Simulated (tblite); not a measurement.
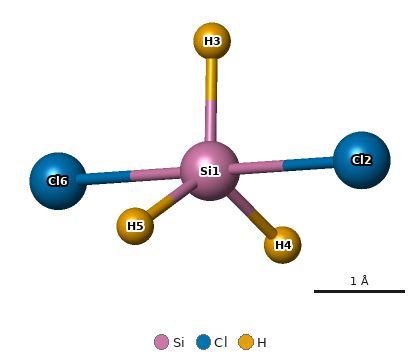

Fig. 1: The input geometry (ball-and-stick view, seen at a tilt; atoms are numbered from 1 in the order of the input).

# Molecular dynamics, with input and output: SiH$_{3}$Cl$_{2}$ (charge −1)

- system: SiH$_{3}$Cl$_{2}$, charge −1
- method: GFN2-xTB Langevin dynamics, gas phase (tblite 0.8.0)

Output:
```
t/fs     T/K      E/eV
    0.0   524.9   -345.03222
   75.0   460.6   -344.90229
  150.0   350.9   -344.90258
  225.0   538.5   -344.69294
  300.0   668.3   -344.68669
  375.0   667.9   -344.87601
  450.0   571.0   -344.73061
  525.0   609.7   -344.79940
  600.0   341.2   -344.69363
  675.0   498.7   -344.75202
  750.0   374.1   -344.69390
  825.0   308.6   -344.80192
  900.0   281.6   -344.61918
  975.0   489.9   -344.86065
```

Trajectory as extended XYZ (Å, eV, eV/Å), 14 frames, from step=0 to step=1950:
```
6
Properties=species:S:1:pos:R:3:forces:R:3 step=0 time_fs=0.0 energy=-345.03222 temperature=524.9
Si   -0.0002   -0.0001    0.0000   -0.0050   0.0070   0.0010
Cl   -1.3057   -1.5239    1.0112    0.0010  -0.0020  -0.0020
H    -0.6846    1.0646    0.7254    0.0080  -0.0040  -0.0080
H     1.1826   -0.6307    0.5742    0.0000  -0.0030   0.0030
H    -0.4981   -0.4347   -1.3002    0.0000   0.0010   0.0040
Cl    1.3060    1.5248   -1.0105   -0.0040  -0.0010   0.0020
6
Properties=species:S:1:pos:R:3:forces:R:3 step=150 time_fs=75.0 energy=-344.90229 temperature=460.6
Si   -0.0456    0.0512    0.2218   -0.4920   1.4040   0.6040
Cl   -1.1981   -1.5587    1.0768   -0.1490  -0.1960   0.2280
H    -1.0979    1.0854    0.4500    0.1990  -0.3540  -0.2410
H     0.8362    0.1639    1.3624    0.3790  -0.1990   0.0820
H     0.0192   -0.6465   -1.0002    0.1220  -0.5990  -0.8750
Cl    1.2516    1.6381   -0.9324   -0.0580  -0.0570   0.2020
6
Properties=species:S:1:pos:R:3:forces:R:3 step=300 time_fs=150.0 energy=-344.90258 temperature=350.9
Si   -0.0732    0.2005    0.1165   -1.2590   0.4410   0.8630
Cl   -1.3330   -1.3300    1.3060   -0.0260  -0.1420   0.0120
H    -1.3822    0.7122   -0.3380    0.2820   0.1120   0.0550
H     0.5801    0.4524    1.3806    0.1010   0.0180   0.3480
H     0.4018   -0.8482   -0.6872    0.5910  -0.8400  -0.7880
Cl    1.0148    1.8086   -0.7143    0.3120   0.4110  -0.4900
6
Properties=species:S:1:pos:R:3:forces:R:3 step=450 time_fs=225.0 energy=-344.69294 temperature=538.5
Si   -0.1037    0.1639    0.2331   -0.3220   1.0440   1.2660
Cl   -1.4480   -1.3468    1.0521    0.3070  -0.2730  -0.0110
H    -1.2689    0.7673   -0.2975   -0.4940   0.6820  -0.4740
H     0.5599    0.4516    1.4882   -0.1700   0.1120   0.3390
H     0.8469   -0.4397   -0.5634    0.9400  -1.3450  -1.2340
Cl    1.1629    2.2014   -0.5741   -0.2610  -0.2210   0.1140
6
Properties=species:S:1:pos:R:3:forces:R:3 step=600 time_fs=300.0 energy=-344.68669 temperature=668.3
Si    0.1257    0.5305    0.2225   -1.8480  -0.4400   0.3440
Cl   -1.3950   -1.4804    0.6297    0.1360   0.1630   0.0410
H    -1.1654    1.1964    0.1048    0.0120   0.1610  -0.2660
H     0.3923    0.4495    1.6109    0.5380   0.0030   0.8470
H     0.6678   -0.3751   -0.6948    0.4030  -1.1330  -0.8160
Cl    1.3308    1.9855   -0.5011    0.7600   1.2460  -0.1510
6
Properties=species:S:1:pos:R:3:forces:R:3 step=750 time_fs=375.0 energy=-344.87601 temperature=667.9
Si    0.1814    0.2630    0.0874    0.3010   0.0060  -1.2270
Cl   -1.2820   -1.2678    0.5491   -0.0030  -0.1410   0.1810
H    -0.8594    1.0251   -0.6188    0.1250  -0.0910   0.3230
H     0.7417    0.3431    1.4135   -0.0710   0.3290   0.3350
H     1.0709   -0.6347   -0.6819   -0.3150   0.0670   0.0560
Cl    1.5507    2.0375   -0.8036   -0.0370  -0.1710   0.3320
6
Properties=species:S:1:pos:R:3:forces:R:3 step=900 time_fs=450.0 energy=-344.73061 temperature=571.0
Si    0.2463    0.4891   -0.1642    0.6010   0.6820   1.2950
Cl   -1.2201   -1.2374    0.7997    0.3060   0.5820  -0.0890
H    -0.6147    1.6342    0.3225    0.1320  -0.8690  -0.4180
H     1.3837    0.3802    0.8254   -0.6690  -0.1960  -0.2200
H     0.4082   -0.5183   -1.1706   -0.1400  -0.0710  -0.5240
Cl    1.4947    1.9682   -1.3179   -0.2280  -0.1290  -0.0430
6
Properties=species:S:1:pos:R:3:forces:R:3 step=1050 time_fs=525.0 energy=-344.79940 temperature=609.7
Si    0.1387    0.3633   -0.4780   -0.6870   0.7640  -0.1110
Cl   -1.1086   -1.1819    0.7335    0.1590   0.4300  -0.0770
H    -1.0250    1.0093   -1.1909    0.1840  -0.3920   0.8240
H     0.7052    0.9792    0.7929   -0.3200  -0.4550  -0.9270
H     0.5383   -0.7598   -1.2833    0.4240  -0.3410  -0.0150
Cl    1.3351    1.6928   -1.8985    0.2410  -0.0050   0.3060
6
Properties=species:S:1:pos:R:3:forces:R:3 step=1200 time_fs=600.0 energy=-344.69363 temperature=341.2
Si    0.4699    0.2378   -0.6000   -0.2230   0.8420   1.4430
Cl   -0.8283   -1.2821    0.6747    0.3240   0.2210  -0.3120
H    -0.7358    0.5251   -1.3931   -0.0560  -0.4810   0.2990
H     0.5436    1.2097    0.6608   -0.0500  -0.6300  -1.2180
H     1.6636   -0.6166   -0.3998   -0.4070   0.0260  -0.3470
Cl    1.4143    1.4728   -2.1629    0.4120   0.0220   0.1350
6
Properties=species:S:1:pos:R:3:forces:R:3 step=1350 time_fs=675.0 energy=-344.75202 temperature=498.7
Si    0.4405    0.1185   -0.7585   -0.1000  -0.7270  -0.6420
Cl   -0.4215   -1.3074    0.7363   -0.0890   0.2430   0.1100
H    -0.4213   -0.6190   -1.8292    0.8020   0.7130   0.6140
H    -0.3289    1.3360   -0.2700    0.6860  -0.7040  -0.2200
H     1.8003   -0.4438   -0.3876   -0.8520   0.3550   0.0440
Cl    1.7365    1.2227   -2.3212   -0.4470   0.1190   0.0940
6
Properties=species:S:1:pos:R:3:forces:R:3 step=1500 time_fs=750.0 energy=-344.69390 temperature=374.1
Si    0.6697   -0.0570   -0.7284    0.7820  -0.8940  -0.6710
Cl   -0.4968   -1.3822    0.6270    0.1010   0.3250  -0.0410
H     0.1207   -0.9402   -1.9393    0.5580   1.0460   1.1050
H     0.2006    1.2410   -0.1990   -0.0880  -0.4390  -0.2400
H     2.0166   -0.4362   -0.0574   -1.0150   0.2300  -0.6020
Cl    1.9501    1.1907   -2.4519   -0.3390  -0.2670   0.4500
6
Properties=species:S:1:pos:R:3:forces:R:3 step=1650 time_fs=825.0 energy=-344.80192 temperature=308.6
Si    0.7690   -0.1304   -1.1085   -0.5550  -1.4980   0.0720
Cl   -0.8184   -1.3312    0.1830    0.1560   0.0770  -0.1310
H     0.0240   -0.6834   -2.3546    0.4480   0.5500   0.9220
H     0.4206    0.9916   -0.1999    0.1090  -0.3440  -0.2930
H     1.8148   -1.1951   -0.7058   -0.6160   0.9380  -0.2370
Cl    2.0039    1.1051   -2.2600    0.4590   0.2770  -0.3330
6
Properties=species:S:1:pos:R:3:forces:R:3 step=1800 time_fs=900.0 energy=-344.61918 temperature=281.6
Si    0.4760    0.0622   -0.8506   -0.5910   0.2770  -0.3160
Cl   -0.9198   -1.5316   -0.1390    0.0960   0.3000  -0.1290
H    -0.3563    0.4573   -2.0509    0.2400  -0.4830   0.8670
H     0.1563    0.9975    0.3226    0.4760  -0.4410  -0.8040
H     1.5934   -0.8749   -0.6181   -0.1610   0.4400  -0.1310
Cl    2.0845    1.2469   -2.4771   -0.0590  -0.0920   0.5140
6
Properties=species:S:1:pos:R:3:forces:R:3 step=1950 time_fs=975.0 energy=-344.86065 temperature=489.9
Si    0.6988    0.2425   -1.1188   -1.1010   0.0940  -0.7550
Cl   -0.7029   -1.3757   -0.1938   -0.0200   0.3290   0.0800
H    -0.4462    0.5691   -2.0781    0.6830  -0.3090   0.4910
H     0.6894    1.2600   -0.0821   -0.0440  -0.0820   0.2940
H     1.6634   -0.8171   -1.0019    0.3580  -0.2620   0.0110
Cl    2.0975    1.3034   -2.4023    0.1250   0.2310  -0.1220
```

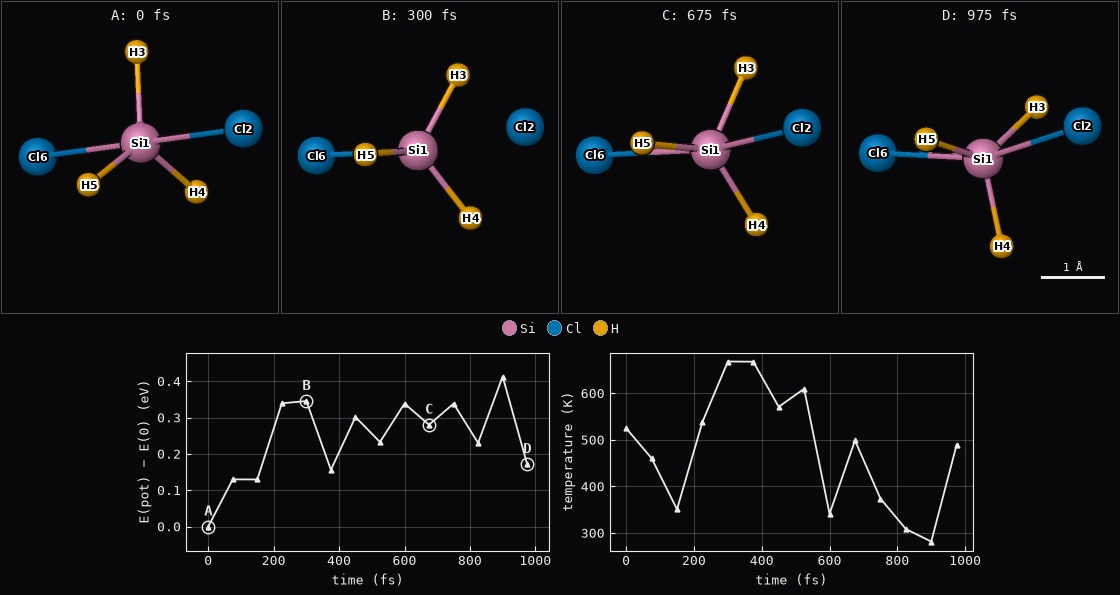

Fig. 2: Frames of the molecular dynamics (ball-and-stick, seen at a tilt) above the curves, on which the letters mark them. The trajectory kept here has 14 frames over 975 fs. The temperature starts at 525 K, ranges from 282 to 668 K and averages 415 K over the second half. The potential energy ends 0.172 eV above its first value. After an unweighted best fit of the last frame on the first, the root-mean-square displacement is 0.23 Å.

This output came from the following input.

Input:
```
{"job": {"kind": "md", "xc": "GFN2-xTB", "basis": "xTB", "temperature": 400.0, "steps": 2000}, "charge": -1, "multiplicity": 1, "parts": [{"atoms": "0-4", "charge": 0, "multiplicity": 1}, {"atoms": "5-5", "charge": -1, "multiplicity": 1}]}
Si     0.357495     0.433680    -0.051523
Cl    -0.947978    -1.090074     0.959683
H     -0.326943     1.498412     0.673873
H      1.540324    -0.196836     0.522666
H     -0.140407    -0.000873    -1.351732
Cl     1.663658     1.958667    -1.061980
```

The first line tells a small driver script what to run in tblite; the rest is the geometry in Å.

Launch command:
```bash
OMP_NUM_THREADS=1 python <driver script> task.json out
```

Summary:

```json
{"quantity": "outcome", "value": "finished"}
{"quantity": "mean temperature over the second half", "value": "415 K"}
{"quantity": "trajectory", "value": "14 frames kept, 975 fs"}
{"quantity": "hardware", "value": "1 CPU thread, shared host"}
{"quantity": "wall time", "value": "3.6 s"}
{"quantity": "peak memory", "value": "0.18 GiB"}
```

Hardware used: one thread of AMD EPYC 9R05. The machine was shared with other jobs.
